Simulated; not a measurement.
```sh
dft run in.yaml --threads 2 --pin off --events-out ev --progress --plain --max-ram 4352MiB
```

```yaml
crystal:
  periodic: [false, false, false]
  atoms:
    - {symbol: Cl, position_ang: [-0.926849, -1.237807, 1.919124]}
    - {symbol: B, position_ang: [-0.407516, -0.510313, 0.503034]}
    - {symbol: C, position_ang: [0.050301, 0.119691, -0.631669]}
    - {symbol: I, position_ang: [1.422875, 1.617332, -0.104561]}
    - {symbol: H, position_ang: [-0.138813, 0.011095, -1.685928]}
basis:
  gaussian: {orbitals: def2-TZVPP}
hamiltonian: {xc: pbe, dispersion: d4}
```

Describe the molecule in this file.

It has 5 atoms: 1 carbon, 1 hydrogen, 1 boron, 1 chlorine and 1 iodine (CHBClI). This geometry has Cs symmetry. All atoms lie on one plane. Coordination: 1 B linear; 1 C trigonal planar.

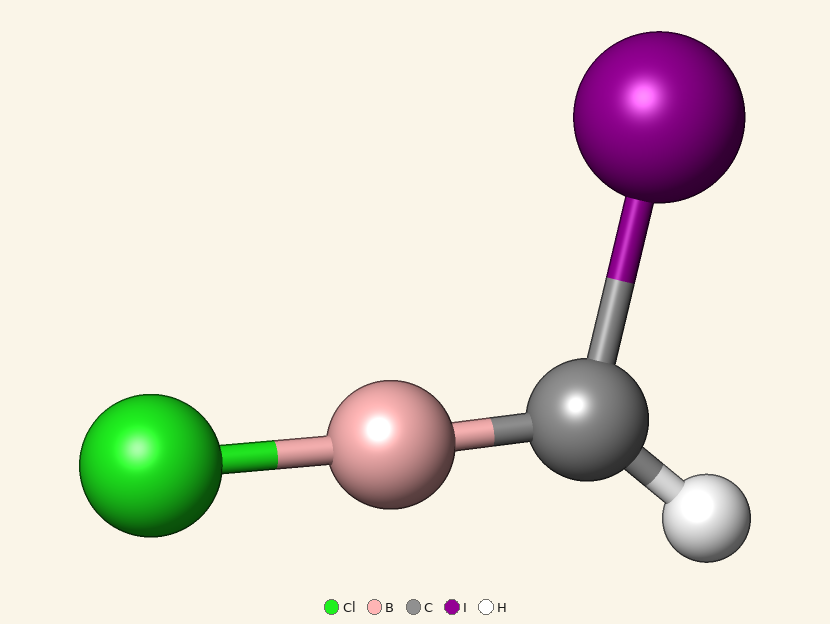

Timing: the PBE-D4/def2-TZVPP run behind this (5 atoms in its input) took 2 s of wall time on 2 threads of Arm Neoverse V1. The host was shared with other jobs. The program was a development build.
